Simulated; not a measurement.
## TaPt2As3: geometry relaxation (part 1 of 3)

The run: geometry relaxation of TaPt2As3 (6 atoms in the cell). Method and program: DFT, PBEsol, plane waves, PAW, no spin polarisation.

The structure was built on a prototype by a generator; it need not be a known phase.

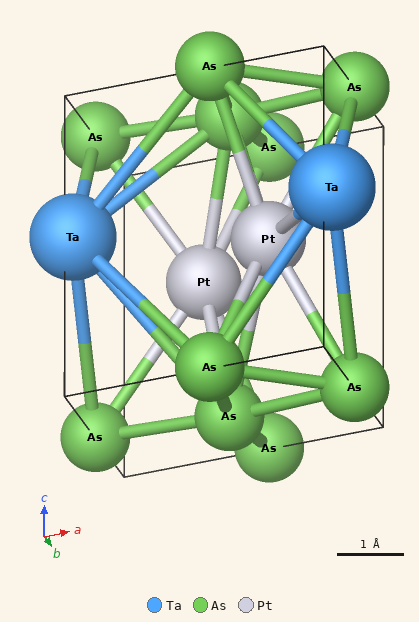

Figure 1. The structure as given in the input (ball-and-stick view of the cell of the calculation, seen at an oblique angle). An atom can appear more than once, as a periodic image.

The input:
```yaml
crystal:
  lattice:
    - [5.0569434405, 0.0389720532, 0.0027880878]
    - [-2.4947209321, 4.4587323253, -0.0143118541]
    - [0.0025780494, -0.0137925025, 4.6959522922]
  atoms:
    - { symbol: Ta, position: [0.0180953847, 0.0604805653, 0.5436070985] }
    - { symbol: As, position: [0.5121001693, 0.5402040736, -0.0057530877] }
    - { symbol: As, position: [0.0006868774, 0.515338285, 0.0030943262] }
    - { symbol: As, position: [0.5484370552, 0.050791985, 0.0210214012] }
    - { symbol: Pt, position: [0.7023205292, 0.36585056, 0.5068655168] }
    - { symbol: Pt, position: [0.3713876546, 0.7172048339, 0.5114223034] }
kpoints:
  mp_grid: { grid: [6, 6, 4] }
hamiltonian:
  xc: pbesol
scf:
  occupations: { method: fermi_dirac, width: 0.05 }
relax:
  f_tol: 0.01
  cell: {}
  max_steps: 120
output:
  write_density: true
  write_potential: true
  elf: true
  volumetric_format: npy
```

Command:
```bash
dft run input.yaml --threads 2 --pin off --max-ram 2211MiB --backend cpu --events-out ev --progress --plain --runs-dir out
```

Log:
```
Engine: dft, x86_64-unknown-linux-gnu
Pseudopotentials: kind: paw
Pseudopotential: Ta, paw, valence charge 13, recommended cutoff 420 eV (normal), Ta.paw
Pseudopotential: As, paw, valence charge 15, recommended cutoff 420 eV (normal), As.paw
Pseudopotential: Pt, paw, valence charge 18, recommended cutoff 420 eV (normal), Pt.paw
Functional definition: PBEsol
  exchange = pbesol_x
  correlation = pbesol_c
Crystal: 6 atoms, lattice volume = 106.338 Å³
Basis set: ecut = 420 eV, 2093 PW (Γ), exchange–correlation on 72×72×64 points (8 copies of the dense FFT grid, shifted against one another)
Bands: 57, of which v1, the nominal top of the filled ones, is band 47 counted from 1 (46 counted from 0)
Symmetry: 1 space group operations
Space group: P1 (ITA 1), of the structure as read, at distance tolerance 4.7e-5 Å
k-points: 76 of 144 (time reversal used)
Non-local potential: Ta, projectors of the file, l = 0: 3, l = 1: 2, l = 2: 2, l = 3: 1
Non-local potential: As, projectors of the file, l = 0: 2, l = 1: 2, l = 2: 3, l = 3: 1
Non-local potential: Pt, projectors of the file, l = 0: 3, l = 1: 2, l = 2: 2, l = 3: 1
PAW form: soft (Blöchl's): semilocal exchange-correlation on the pseudo side does not see the compensation charge
PAW frozen core: Ta, regenerated for the run's functional, and the local potential with it (the file was generated under x = pbe(κ = 0.804, μ = 0.2195149727645171), c = pbe(β = 0.06672455060314922))
PAW frozen core: As, regenerated for the run's functional, and the local potential with it (the file was generated under x = pbe(κ = 0.804, μ = 0.2195149727645171), c = pbe(β = 0.06672455060314922))
PAW frozen core: Pt, regenerated for the run's functional, and the local potential with it (the file was generated under x = pbe(κ = 0.804, μ = 0.2195149727645171), c = pbe(β = 0.06672455060314922))
PAW one-centre angular grid: Ta, 590 points (default); XC on 64 Gauss nodes
PAW one-centre angular grid: As, 590 points (default); XC on 64 Gauss nodes
PAW one-centre angular grid: Pt, 590 points (default); XC on 64 Gauss nodes
Initial density: superposition of atomic densities (neutral atoms: chi_scale 0, normalization atom), corrected by the library's trained network
Initial wavefunctions: pseudopotential atomic-orbital guess
Functional: x = pbesol(κ = 0.804, μ = 0.12345679012345678), c = pbesol(β = 0.046)
SCF iter   1: F=—  HF=-49010.348647 eV  |F-HF|=—  |Δ(HF+E_count)|=         —  Δρ=9.40e-3  dr2=1.06e-1  ethr=1.77e-3  ⟨swp⟩=5.9  Hψ=14817  notcnv=0  defer=10
preconditioner: auto → Kerker (q_TF=auto, 2.673 Å⁻¹)  [metal: Δε(μ)=0.007 eV  Ē_g=7.437 eV  σ=0.050 eV  W_gap=0.03  n_scr=26 (ndim 8)  ℏωp=22.8 eV  f_vac=0.000  D(μ)=4.29/eV (n_scr^D=28)]
SCF iter   2: F=—  HF=-49010.327183 eV  |F-HF|=—  |Δ(HF+E_count)|=   2.15e-2  Δρ=5.09e-3  dr2=3.72e-2  ethr=1.13e-4  ⟨swp⟩=1.9  Hψ=5154  notcnv=0  defer=90
SCF iter   3: F=—  HF=-49010.316897 eV  |F-HF|=—  |Δ(HF+E_count)|=   1.03e-2  Δρ=1.10e-3  dr2=3.74e-3  ethr=3.96e-5  ⟨swp⟩=2.0  Hψ=6856  notcnv=0  defer=90
SCF iter   4: F=—  HF=-49010.316179 eV  |F-HF|=—  |Δ(HF+E_count)|=   7.17e-4  Δρ=4.76e-4  dr2=7.65e-4  ethr=3.98e-6  ⟨swp⟩=2.0  Hψ=5870  notcnv=0  defer=90
SCF iter   5: F=—  HF=-49010.315904 eV  |F-HF|=—  |Δ(HF+E_count)|=   2.75e-4  Δρ=1.64e-4  dr2=4.92e-5  ethr=8.14e-7  ⟨swp⟩=2.0  Hψ=7095  notcnv=0  defer=90
SCF iter   6: F=—  HF=-49010.315895 eV  |F-HF|=—  |Δ(HF+E_count)|=   9.06e-6  Δρ=6.59e-5  dr2=5.94e-6  ethr=5.23e-8  ⟨swp⟩=2.2  Hψ=5948  notcnv=0  defer=98
SCF iter   7: F=—  HF=-49010.315895 eV  |F-HF|=—  |Δ(HF+E_count)|=   3.78e-7  Δρ=1.41e-5  dr2=3.47e-7  ethr=6.32e-9  ⟨swp⟩=2.0  Hψ=5881  notcnv=0  defer=100
SCF iter   8: F=-49010.315895 eV  HF=-49010.315895 eV  |F-HF|=1.92e-8  |Δ(HF+E_count)|=   2.16e-8  Δρ=4.00e-6  dr2=3.20e-8  ethr=1.06e-10  ⟨swp⟩=8.0  Hψ=25393  notcnv=0
SCF 1 converged in 8 iterations: F = -49010.315895 eV  dr2 = 3.20e-8
  greatest PAW one-centre occupation: 1.000 electrons in one spin orbital (limit 2), on the Pt atom at site 4 (counted from 0), in its partial waves of l = 0
relax step   1: F+E_penalty+E_count = -49010.31589454 eV  Δ(F+E_penalty+E_count) = +0.000e0 eV  max|allowed force component| = 1.127e0 eV/Å  Δτ_max = 0.0000 Å  P = +2.572 GPa  Ω = 106.338 Å³  (8 SCF iters, dr2 threshold 1.00e-7 eV, accepted)
Crystal: 6 atoms, lattice volume = 107.917 Å³
Basis set: ecut = 420 eV, 2101 PW (Γ), exchange–correlation on 72×72×64 points (8 copies of the dense FFT grid, shifted against one another)
Initial density: handed on by an earlier stage of this run
Initial wavefunctions: those handed on with the density
iter 1 solved again at ethr=2.11e-4 eV; its pass at ethr=3.10e-3 eV (dr2=1.98e-1 eV) is discarded
SCF iter   1: F=—  HF=-49010.763585 eV  |F-HF|=—  |Δ(HF+E_count)|=         —  Δρ=1.23e-2  dr2=1.99e-1  ethr=2.11e-4  ⟨swp⟩=1.9  Hψ=19075  notcnv=0
preconditioner: auto → Kerker (q_TF=auto, 2.666 Å⁻¹)  [metal: Δε(μ)=0.023 eV  Ē_g=7.331 eV  σ=0.050 eV  W_gap=0.11  n_scr=28 (ndim 8)  ℏωp=22.6 eV  f_vac=0.000  D(μ)=3.73/eV (n_scr^D=26)]
SCF iter   2: F=—  HF=-49010.728802 eV  |F-HF|=—  |Δ(HF+E_count)|=   3.48e-2  Δρ=6.94e-3  dr2=7.58e-2  ethr=2.11e-4  ⟨swp⟩=2.0  Hψ=5020  notcnv=0
SCF iter   3: F=—  HF=-49010.708925 eV  |F-HF|=—  |Δ(HF+E_count)|=   1.99e-2  Δρ=9.60e-4  dr2=1.84e-3  ethr=8.06e-5  ⟨swp⟩=2.0  Hψ=6840  notcnv=0
SCF iter   4: F=—  HF=-49010.708575 eV  |F-HF|=—  |Δ(HF+E_count)|=   3.50e-4  Δρ=3.03e-4  dr2=1.95e-4  ethr=1.96e-6  ⟨swp⟩=2.0  Hψ=7233  notcnv=0
SCF iter   5: F=—  HF=-49010.708412 eV  |F-HF|=—  |Δ(HF+E_count)|=   1.63e-4  Δρ=1.70e-4  dr2=4.59e-5  ethr=2.08e-7  ⟨swp⟩=2.0  Hψ=7231  notcnv=0
SCF iter   6: F=—  HF=-49010.708408 eV  |F-HF|=—  |Δ(HF+E_count)|=   4.24e-6  Δρ=5.83e-5  dr2=7.01e-6  ethr=4.88e-8  ⟨swp⟩=2.1  Hψ=7031  notcnv=0
SCF iter   7: F=—  HF=-49010.708408 eV  |F-HF|=—  |Δ(HF+E_count)|=   3.03e-7  Δρ=1.93e-5  dr2=7.41e-7  ethr=7.46e-9  ⟨swp⟩=2.0  Hψ=5216  notcnv=0
SCF iter   8: F=-49010.708407 eV  HF=-49010.708407 eV  |F-HF|=1.59e-8  |Δ(HF+E_count)|=   8.29e-8  Δρ=4.98e-6  dr2=3.77e-8  ethr=6.38e-10  ⟨swp⟩=8.2  Hψ=27500  notcnv=0
SCF 2 converged in 8 iterations: F = -49010.708407 eV  dr2 = 3.77e-8
relax step   2: F+E_penalty+E_count = -49010.70840743 eV  Δ(F+E_penalty+E_count) = -3.925e-1 eV  max|allowed force component| = 1.245e0 eV/Å  Δτ_max = 0.1971 Å  P = -1.277 GPa  Ω = 107.917 Å³  energy of the carried Pulay correction = -3.974e-4 eV  (8 SCF iters, dr2 threshold 6.00e-7 eV, accepted)
[... from here on the SCF iterations and repeated set-up lines of each step are left out, up to the last step ...]
SCF 3 converged in 7 iterations: F = -49010.977745 eV  dr2 = 1.25e-7
relax step   3: F+E_penalty+E_count = -49010.97774521 eV  Δ(F+E_penalty+E_count) = -2.693e-1 eV  max|allowed force component| = 6.348e-1 eV/Å  Δτ_max = 0.1930 Å  P = -3.572 GPa  Ω = 109.029 Å³  energy of the carried Pulay correction = -6.738e-4 eV  (7 SCF iters, dr2 threshold 6.00e-7 eV, accepted)
SCF 4 converged in 8 iterations: F = -49011.134776 eV  dr2 = 6.24e-8
relax step   4: F+E_penalty+E_count = -49011.13477628 eV  Δ(F+E_penalty+E_count) = -1.570e-1 eV  max|allowed force component| = 6.354e-1 eV/Å  Δτ_max = 0.0880 Å  P = -2.666 GPa  Ω = 107.978 Å³  energy of the carried Pulay correction = -4.127e-4 eV  (8 SCF iters, dr2 threshold 6.00e-7 eV, accepted)
SCF 5 converged in 8 iterations: F = -49011.437344 eV  dr2 = 1.27e-7
relax step   5: F+E_penalty+E_count = -49011.43734389 eV  Δ(F+E_penalty+E_count) = -3.026e-1 eV  max|allowed force component| = 1.231e0 eV/Å  Δτ_max = 0.1694 Å  P = -1.946 GPa  Ω = 106.958 Å³  energy of the carried Pulay correction = -1.569e-4 eV  (8 SCF iters, dr2 threshold 6.00e-7 eV, accepted)
SCF 6 converged in 7 iterations: F = -49012.033407 eV  dr2 = 3.30e-7
relax step   6: F+E_penalty+E_count = -49012.03340737 eV  Δ(F+E_penalty+E_count) = -5.961e-1 eV  max|allowed force component| = 1.478e0 eV/Å  Δτ_max = 0.1954 Å  P = -0.498 GPa  Ω = 104.663 Å³  energy of the carried Pulay correction = +4.282e-4 eV  (7 SCF iters, dr2 threshold 6.00e-7 eV, accepted)
SCF 7 converged in 8 iterations: F = -49012.481522 eV  dr2 = 3.92e-8
relax step   7: F+E_penalty+E_count = -49012.48152206 eV  Δ(F+E_penalty+E_count) = -4.481e-1 eV  max|allowed force component| = 8.176e-1 eV/Å  Δτ_max = 0.1945 Å  P = +0.266 GPa  Ω = 102.130 Å³  energy of the carried Pulay correction = +1.088e-3 eV  (8 SCF iters, dr2 threshold 6.00e-7 eV, accepted)
SCF 8 converged in 7 iterations: F = -49012.768988 eV  dr2 = 1.74e-7
relax step   8: F+E_penalty+E_count = -49012.76898764 eV  Δ(F+E_penalty+E_count) = -2.875e-1 eV  max|allowed force component| = 8.479e-1 eV/Å  Δτ_max = 0.2000 Å  P = -0.570 GPa  Ω = 101.713 Å³  energy of the carried Pulay correction = +1.199e-3 eV  (7 SCF iters, dr2 threshold 6.00e-7 eV, accepted)
SCF 9 converged in 7 iterations: F = -49012.957916 eV  dr2 = 1.08e-7
relax step   9: F+E_penalty+E_count = -49012.95791553 eV  Δ(F+E_penalty+E_count) = -1.889e-1 eV  max|allowed force component| = 1.006e0 eV/Å  Δτ_max = 0.1720 Å  P = +0.619 GPa  Ω = 100.731 Å³  energy of the carried Pulay correction = +1.460e-3 eV  (7 SCF iters, dr2 threshold 6.00e-7 eV, accepted)
SCF 10 converged in 7 iterations: F = -49013.059489 eV  dr2 = 1.43e-7
relax step  10: F+E_penalty+E_count = -49013.05948907 eV  Δ(F+E_penalty+E_count) = -1.016e-1 eV  max|allowed force component| = 1.274e0 eV/Å  Δτ_max = 0.1925 Å  P = +3.081 GPa  Ω = 100.117 Å³  energy of the carried Pulay correction = +1.625e-3 eV  (7 SCF iters, dr2 threshold 6.00e-7 eV, accepted)
SCF 11 converged in 8 iterations: F = -49013.381216 eV  dr2 = 2.29e-7
relax step  11: F+E_penalty+E_count = -49013.38121585 eV  Δ(F+E_penalty+E_count) = -3.217e-1 eV  max|allowed force component| = 3.087e-1 eV/Å  Δτ_max = 0.1793 Å  P = -2.746 GPa  Ω = 103.759 Å³  energy of the carried Pulay correction = +6.618e-4 eV  (8 SCF iters, dr2 threshold 6.00e-7 eV, accepted)
SCF 12 converged in 7 iterations: F = -49013.679562 eV  dr2 = 4.13e-7
relax step  12: F+E_penalty+E_count = -49013.67956206 eV  Δ(F+E_penalty+E_count) = -2.983e-1 eV  max|allowed force component| = 9.193e-1 eV/Å  Δτ_max = 0.1948 Å  P = -2.037 GPa  Ω = 102.186 Å³  energy of the carried Pulay correction = +1.074e-3 eV  (7 SCF iters, dr2 threshold 6.00e-7 eV, accepted)
SCF 13 converged in 8 iterations: F = -49013.920531 eV  dr2 = 2.40e-7
relax step  13: F+E_penalty+E_count = -49013.92053069 eV  Δ(F+E_penalty+E_count) = -2.410e-1 eV  max|allowed force component| = 6.391e-1 eV/Å  Δτ_max = 0.1941 Å  P = +0.396 GPa  Ω = 99.948 Å³  energy of the carried Pulay correction = +1.670e-3 eV  (8 SCF iters, dr2 threshold 6.00e-7 eV, accepted)
SCF 14 converged in 7 iterations: F = -49013.840751 eV  dr2 = 4.25e-7
relax step  14: F+E_penalty+E_count = -49013.84075133 eV  Δ(F+E_penalty+E_count) = +7.978e-2 eV  max|allowed force component| = 2.031e0 eV/Å  Δτ_max = 0.1922 Å  P = +3.148 GPa  Ω = 99.226 Å³  energy of the carried Pulay correction = +1.866e-3 eV  (7 SCF iters, dr2 threshold 6.00e-7 eV, rejected (line search))
SCF 15 converged in 12 iterations: F = -49014.033876 eV  dr2 = 2.53e-11
relax step  15: F+E_penalty+E_count = -49014.03387649 eV  Δ(F+E_penalty+E_count) = -1.133e-1 eV  max|allowed force component| = 3.059e-1 eV/Å  Δτ_max = 0.0934 Å  P = -0.363 GPa  Ω = 100.163 Å³  energy of the carried Pulay correction = +1.613e-3 eV  (12 SCF iters, accepted)
SCF 16 converged in 8 iterations: F = -49014.067936 eV  dr2 = 5.00e-8
relax step  16: F+E_penalty+E_count = -49014.06793558 eV  Δ(F+E_penalty+E_count) = -3.406e-2 eV  max|allowed force component| = 2.586e-1 eV/Å  Δτ_max = 0.0972 Å  P = -0.760 GPa  Ω = 100.128 Å³  energy of the carried Pulay correction = +1.622e-3 eV  (8 SCF iters, dr2 threshold 6.00e-7 eV, accepted)
SCF 17 converged in 8 iterations: F = -49014.164347 eV  dr2 = 1.69e-7
relax step  17: F+E_penalty+E_count = -49014.16434678 eV  Δ(F+E_penalty+E_count) = -9.641e-2 eV  max|allowed force component| = 4.055e-1 eV/Å  Δτ_max = 0.1463 Å  P = -0.192 GPa  Ω = 99.579 Å³  energy of the carried Pulay correction = +1.770e-3 eV  (8 SCF iters, dr2 threshold 6.00e-7 eV, accepted)
SCF 18 converged in 8 iterations: F = -49014.290300 eV  dr2 = 3.96e-7
relax step  18: F+E_penalty+E_count = -49014.29030045 eV  Δ(F+E_penalty+E_count) = -1.260e-1 eV  max|allowed force component| = 8.373e-1 eV/Å  Δτ_max = 0.1922 Å  P = +1.130 GPa  Ω = 98.307 Å³  energy of the carried Pulay correction = +2.116e-3 eV  (8 SCF iters, dr2 threshold 6.00e-7 eV, accepted)
SCF 19 converged in 8 iterations: F = -49014.288467 eV  dr2 = 5.17e-8
relax step  19: F+E_penalty+E_count = -49014.28846658 eV  Δ(F+E_penalty+E_count) = +1.834e-3 eV  max|allowed force component| = 1.158e0 eV/Å  Δτ_max = 0.2000 Å  P = -1.144 GPa  Ω = 99.161 Å³  energy of the carried Pulay correction = +1.883e-3 eV  (8 SCF iters, dr2 threshold 6.00e-7 eV, rejected (line search))
SCF 20 converged in 12 iterations: F = -49014.362557 eV  dr2 = 1.61e-11
relax step  20: F+E_penalty+E_count = -49014.36255729 eV  Δ(F+E_penalty+E_count) = -7.226e-2 eV  max|allowed force component| = 2.345e-1 eV/Å  Δτ_max = 0.0916 Å  P = -1.258 GPa  Ω = 99.123 Å³  energy of the carried Pulay correction = +1.894e-3 eV  (12 SCF iters, accepted)
SCF 21 converged in 8 iterations: F = -49014.400832 eV  dr2 = 5.44e-8
relax step  21: F+E_penalty+E_count = -49014.40083211 eV  Δ(F+E_penalty+E_count) = -3.827e-2 eV  max|allowed force component| = 2.671e-1 eV/Å  Δτ_max = 0.0799 Å  P = +1.140 GPa  Ω = 97.897 Å³  energy of the carried Pulay correction = +2.229e-3 eV  (8 SCF iters, dr2 threshold 6.00e-7 eV, accepted)
SCF 22 converged in 7 iterations: F = -49014.435325 eV  dr2 = 5.15e-8
relax step  22: F+E_penalty+E_count = -49014.43532525 eV  Δ(F+E_penalty+E_count) = -3.449e-2 eV  max|allowed force component| = 1.570e-1 eV/Å  Δτ_max = 0.0753 Å  P = +0.756 GPa  Ω = 98.321 Å³  energy of the carried Pulay correction = +2.112e-3 eV  (7 SCF iters, dr2 threshold 6.00e-7 eV, accepted)
SCF 23 converged in 7 iterations: F = -49014.442897 eV  dr2 = 2.86e-7
relax step  23: F+E_penalty+E_count = -49014.44289677 eV  Δ(F+E_penalty+E_count) = -7.572e-3 eV  max|allowed force component| = 6.274e-1 eV/Å  Δτ_max = 0.1532 Å  P = +0.342 GPa  Ω = 99.627 Å³  energy of the carried Pulay correction = +1.757e-3 eV  (7 SCF iters, dr2 threshold 6.00e-7 eV, accepted)
SCF 24 converged in 7 iterations: F = -49014.468923 eV  dr2 = 1.09e-7
relax step  24: F+E_penalty+E_count = -49014.46892262 eV  Δ(F+E_penalty+E_count) = -2.603e-2 eV  max|allowed force component| = 1.694e-1 eV/Å  Δτ_max = 0.0898 Å  P = -0.865 GPa  Ω = 99.947 Å³  energy of the carried Pulay correction = +1.671e-3 eV  (7 SCF iters, dr2 threshold 6.00e-7 eV, accepted)
SCF 25 converged in 7 iterations: F = -49014.475541 eV  dr2 = 9.00e-8
relax step  25: F+E_penalty+E_count = -49014.47554070 eV  Δ(F+E_penalty+E_count) = -6.618e-3 eV  max|allowed force component| = 7.576e-2 eV/Å  Δτ_max = 0.0296 Å  P = +0.748 GPa  Ω = 99.172 Å³  energy of the carried Pulay correction = +1.880e-3 eV  (7 SCF iters, dr2 threshold 6.00e-7 eV, accepted)
SCF 26 converged in 6 iterations: F = -49014.477381 eV  dr2 = 8.05e-8
relax step  26: F+E_penalty+E_count = -49014.47738125 eV  Δ(F+E_penalty+E_count) = -1.841e-3 eV  max|allowed force component| = 3.257e-2 eV/Å  Δτ_max = 0.0102 Å  P = -0.092 GPa  Ω = 99.542 Å³  energy of the carried Pulay correction = +1.780e-3 eV  (6 SCF iters, dr2 threshold 6.00e-7 eV, accepted)
SCF 27 converged in 6 iterations: F = -49014.477493 eV  dr2 = 6.27e-9
relax step  27: F+E_penalty+E_count = -49014.47749293 eV  Δ(F+E_penalty+E_count) = -1.117e-4 eV  max|allowed force component| = 9.419e-3 eV/Å  Δτ_max = 0.0040 Å  P = +0.011 GPa  Ω = 99.516 Å³  energy of the carried Pulay correction = +1.787e-3 eV  (6 SCF iters, dr2 threshold 6.63e-8 eV, accepted)
SCF 28 converged in 6 iterations: F = -49014.485952 eV  dr2 = 4.51e-11
relax step  28: F+E_penalty+E_count = -49014.48595153 eV  Δ(F+E_penalty+E_count) = -8.459e-3 eV  max|allowed force component| = 9.213e-3 eV/Å  Δτ_max = 0.0000 Å  P = +0.197 GPa  Ω = 99.516 Å³  stress off target by 5.50e-1 GPa  SCF on the basis re-selected at this cell (its energy is not comparable with the rows above)  (6 SCF iters)
SCF 29 converged in 6 iterations: F = -49014.486432 eV  dr2 = 1.30e-8
relax step  29: F+E_penalty+E_count = -49014.48643188 eV  Δ(F+E_penalty+E_count) = -4.803e-4 eV  max|allowed force component| = 2.257e-2 eV/Å  Δτ_max = 0.0053 Å  P = +0.017 GPa  Ω = 99.604 Å³  energy of the carried Pulay correction = -2.276e-5 eV  (6 SCF iters, dr2 threshold 6.00e-7 eV, accepted)
SCF 30 converged in 6 iterations: F = -49014.486514 eV  dr2 = 3.51e-9
relax step  30: F+E_penalty+E_count = -49014.48651360 eV  Δ(F+E_penalty+E_count) = -8.172e-5 eV  max|allowed force component| = 1.051e-2 eV/Å  Δτ_max = 0.0046 Å  P = +0.002 GPa  Ω = 99.636 Å³  energy of the carried Pulay correction = -3.194e-5 eV  (6 SCF iters, dr2 threshold 3.18e-8 eV, accepted)
SCF 31 converged in 6 iterations: F = -49014.486539 eV  dr2 = 5.88e-10
relax step  31: F+E_penalty+E_count = -49014.48653918 eV  Δ(F+E_penalty+E_count) = -2.558e-5 eV  max|allowed force component| = 3.050e-3 eV/Å  Δτ_max = 0.0021 Å  P = -0.015 GPa  Ω = 99.646 Å³  energy of the carried Pulay correction = -3.483e-5 eV  (6 SCF iters, dr2 threshold 6.90e-9 eV, accepted)
iter 1 solved again at ethr=5.26e-8 eV; its pass at ethr=3.10e-3 eV (dr2=4.95e-5 eV) is discarded
```

The PBEsol relaxation behind this (6 atoms in its input) took 6.2 min of wall time on 2 threads of Intel Xeon 6975P-C (Granite Rapids), with a peak memory of 0.69 GiB. The host was shared, so the time is rough. The program was a development build.
